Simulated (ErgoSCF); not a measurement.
# One shape, several levels: C2H3O+ (SMILES CC#[O+])

Aim: a comparison of 6 runs (HF/STO-3G, HF/3-21G, HF/def2-SVP, BP86/6-31G, B3LYP/6-31G*, PBE0/def2-SVP) of C2H3O+. 

Program for the calculation: ErgoSCF 3.8.

## 1. The system as given

C2H3O+ has 6 atoms, charge +1, and is taken as a singlet. As SMILES, `CC#[O+]`. Geometry: relaxed at PBE0-D4/def2-TZVP.

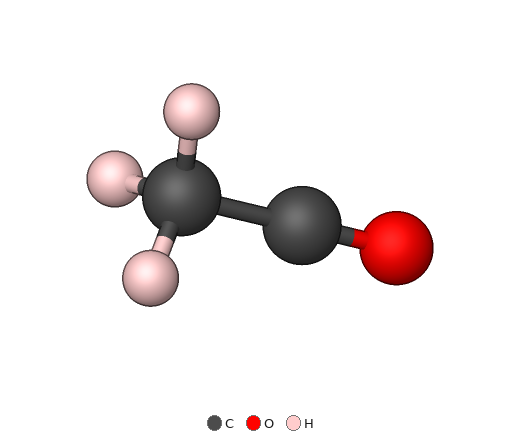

The structure, seen from a chosen angle (carbon dark grey, oxygen red, hydrogen pink).

## 2. A single-point energy at HF/STO-3G (run 1)

Input file input.xyz:

```xyz
6
C2H3O
C     -0.321600     0.308400    -0.192600
C      0.617700    -0.592600     0.370000
O      1.353900    -1.298000     0.810700
H     -0.073700     0.447100    -1.253200
H     -1.324100    -0.126000    -0.083500
H     -0.252100     1.261200     0.348500
```

Input file run.inp:

```
set_nthreads(1)
molecule "input.xyz"
scf.output_mulliken_pop = 1
scf.max_number_of_iterations = 120
basis = "STO-3G"
scf.use_diagonalization = 1
tmpdir = "."
charge = 1
run "HF"
```

The basis set STO-3G is read from a file made from the Basis Set Exchange's data (not shown).

The run is started by

```
$ ergo run.inp
```

Output:

```text
[...]
INSC SCF_general constructor, number of basis functions: 18
[...]
INSC Energy   1 =       -117.31665381129
[...]
INDE E_LUMO =         -0.08419380718
[...]
INSC Energy  16 =       -150.13693195257  ( diff     -0.000000000001194 )
[...]
RESC CONVERGED after  16 iterations.
RESC FINAL ENERGY:       -150.13693195257
[...]
INSC SCF: dipole_moment_x [atomic units] =       0.42431853
INSC SCF: dipole_moment_y [atomic units] =      -0.40720983
INSC SCF: dipole_moment_z [atomic units] =       0.25416945
[...]
```

Run time: 1.3 s. Hardware: 1 thread of Arm Neoverse V1, shared host; peak memory 0.26 GiB.

## 3. The energy at HF/3-21G (run 2)

Input file geom.xyz:

```xyz
6
C2H3O
C     -0.321600     0.308400    -0.192600
C      0.617700    -0.592600     0.370000
O      1.353900    -1.298000     0.810700
H     -0.073700     0.447100    -1.253200
H     -1.324100    -0.126000    -0.083500
H     -0.252100     1.261200     0.348500
```

Input file run.inp:

```
set_nthreads(1)
molecule "geom.xyz"
tmpdir = "."
charge = 1
scf.use_diagonalization = 1
basis = "3-21G"
scf.output_mulliken_pop = 1
scf.max_number_of_iterations = 120
run "HF"
```

The basis set 3-21G is read from a file made from the Basis Set Exchange's data (not shown).

The run is started by

```
$ ergo run.inp
```

Output:

```text
[...]
INSC SCF_general constructor, number of basis functions: 33
[...]
INSC Energy   1 =        -86.89613336108
[...]
INDE E_LUMO =         -0.14323587666
[...]
INSC Energy  16 =       -151.20038256649  ( diff     -0.000000000021544 )
[...]
RESC CONVERGED after  16 iterations.
RESC FINAL ENERGY:       -151.20038256649
[...]
INSC SCF: dipole_moment_x [atomic units] =       0.11430667
INSC SCF: dipole_moment_y [atomic units] =      -0.10998673
INSC SCF: dipole_moment_z [atomic units] =       0.06853410
[...]
```

Run time: 1.4 s. Hardware: 1 thread of Arm Neoverse V1, shared host; peak memory 0.26 GiB.

Runs 3 to 5 aren't shown in full; the table further down has their settings and results.

## 4. A single-point energy at PBE0/def2-SVP (run 6)

Input file job.ego:

```
set_nthreads(1)
molecule_inline Angstrom
C  -0.321600 0.308400 -0.192600
C  0.617700 -0.592600 0.370000
O  1.353900 -1.298000 0.810700
H  -0.073700 0.447100 -1.253200
H  -1.324100 -0.126000 -0.083500
H  -0.252100 1.261200 0.348500
EOF
basis = "def2-SVP"
XC.radint = 1e-11
XC.sparse_mode = 0
charge = 1
XC.angint = 41
scf.max_number_of_iterations = 120
scf.output_mulliken_pop = 1
tmpdir = "."
scf.use_diagonalization = 1
run "PBE0"
```

The basis set def2-SVP is read from a file made from the Basis Set Exchange's data (not shown).

The run is started by

```
$ ergo job.ego
```

Output:

```text
[...]
INDF Weighted mixed functional:
[...]
INSC Energy   1 =        -56.51644939944
[...]
INDE E_LUMO =         -0.30515416458
[...]
INSC Energy  28 =       -152.63293817195  ( diff     -0.000000000008413 )
[...]
RESC CONVERGED after  28 iterations.
RESC FINAL ENERGY:       -152.63293817195
[...]
INSC SCF: dipole_moment_x [atomic units] =       0.16990273
INSC SCF: dipole_moment_y [atomic units] =      -0.16321880
INSC SCF: dipole_moment_z [atomic units] =       0.10180178
[...]
```

Run time: 20 s. Hardware: 1 thread of Arm Neoverse V1, shared host; peak memory 0.26 GiB.

## 5. The series

```
run                               level  integration grid  radint  energy (Eh)  wall time
  1                           HF/STO-3G                 –       –  -150.136932      1.3 s
  2                            HF/3-21G                 –       –  -151.200383      1.4 s
  3                         HF/def2-SVP                 –       –  -151.940131        9 s
  4                          BP86/6-31G             Turbo   1e-11  -152.867256        6 s
  5  B3LYP/6-31G* (spherical functions)             Turbo   1e-11  -152.920083       12 s
  6                       PBE0/def2-SVP             Turbo   1e-11  -152.632938       20 s
```

## 6. Outcome

| quantity | value |
| --- | --- |
| run 6: total energy | -152.63294 Eh |

Totals of different functionals can't be ranked against each other. In run 1 the basis is minimal, so the values are rough. All runs together took 50 s, the longest 20 s.
